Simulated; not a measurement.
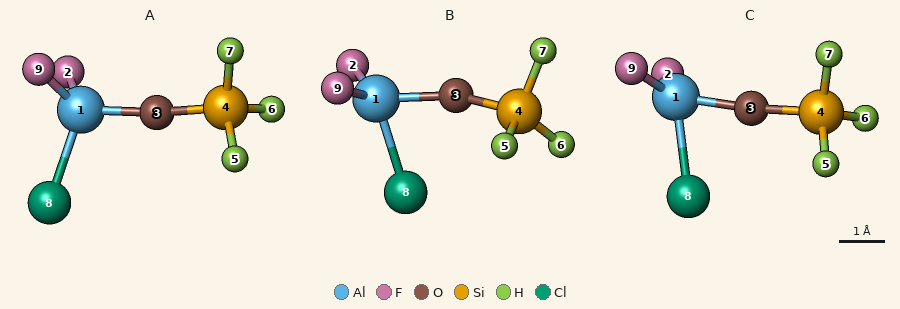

3 geometries from one relaxation of AlSiH3OClF2 (multiplicity 2), in shuffled order. Style: ball-and-stick. Shown at a tilt.

The run was meant to prepare an end point of a later path (reaction) calculation, from a guessed geometry; whether the relaxed structure still is that end point isn't judged here.

All numbers below come from UKS PBE0-D4/def2-SVP. Settings: collinear spin; force threshold 0.03 eV/Å; at most 50 steps.

**Order the frames from highest to lowest energy.**

A, C, B. They are steps 0, 5, 18, at +88.3 kJ/mol, +6.45 kJ/mol relative to the last. The largest move after the best rigid fit is that of Cl8, 1.29 Å. By element the largest moves are Cl 1.29 Å, H 0.84 Å, F 0.64 Å, O 0.47 Å, Al 0.27 Å, Si 0.17 Å. Some distances before and after: Al1–F9 1.590 → 1.656 Å, O3–Si4 1.655 → 1.691 Å, Al1–O3 1.765 → 1.796 Å, Al1–Cl8 2.190 → 2.214 Å. Among the angles between lasting bonds that change: O3–Al1–Cl8 106.2° → 76.0°, F2–Al1–F9 95.5° → 118.4°, Al1–O3–Si4 172.0° → 151.6°. After 17 accepted moves (18 points after the start) the energy has fallen by 88.3 kJ/mol. The largest force component goes from 2.4 to 0.029 eV/Å. The line search rejected the trial step at point 8 of the run, counted from 0. The forces were under the threshold at step 11 (counted from 0), but the run went on from there. The run took 2.6 min on 4 threads of Intel(R) Xeon(R) Processor @ 2.50GHz (Skylake/Cascade Lake), with other jobs on the host, peak memory 0.44 GiB.
